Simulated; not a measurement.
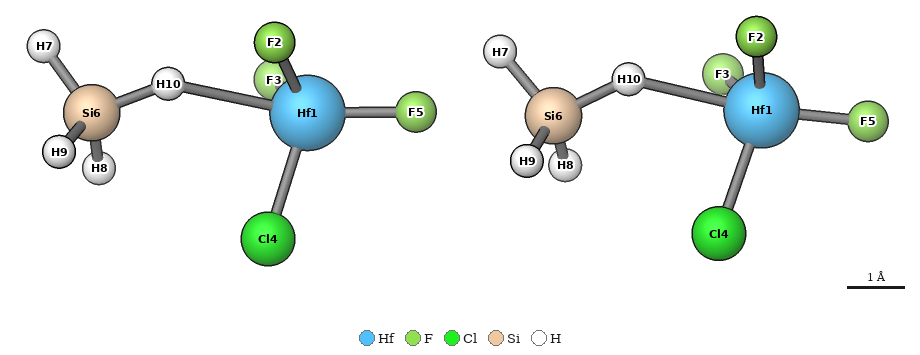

Two geometries of HfSiH4ClF3, drawn at one scale. One is the start of a relaxation, the other its converged end. The picture is a ball-and-stick view, seen face on.

These are results of RKS PBE-D4/def2-SVP, not measurements. Settings: no spin polarisation; force threshold 0.03 eV/Å; at most 50 steps.

Which of the two is the end point?

The right one is the relaxed one. The run was meant to prepare an end point of a later path (reaction) calculation, from a guessed geometry; whether the relaxed structure still is that end point isn't judged here. F2 moves most after the best rigid fit: 0.41 Å. By element the largest moves are F 0.41 Å, Cl 0.35 Å, H 0.24 Å, Hf 0.15 Å, Si 0.11 Å. Near-neighbour distances that change, for instance: Hf1–H10 2.587 → 2.450 Å, Hf1–F2 1.951 → 1.916 Å, Si6–H10 1.483 → 1.517 Å, Hf1–Cl4 2.358 → 2.373 Å. Among the angles between lasting bonds that change: F2–Hf1–H10 54.0° → 70.1°, F5–Hf1–H10 161.1° → 172.6°, F3–Hf1–H10 83.1° → 76.2°. The energy falls by 0.123 eV in 8 geometry steps. The largest force component goes from 0.95 to 0.022 eV/Å.

A run of the PBE-D4/def2-SVP relaxation behind this (10 atoms in its input) needed 19 s (wall time) on 4 threads of Arm Neoverse V2, with a peak memory of 0.2 GiB. Command: `dft run input.yaml --threads 4 --pin off --max-ram 5120MiB --backend cpu --events-out ev --progress --plain --runs-dir out`. The host was shared, and the program was a development build.
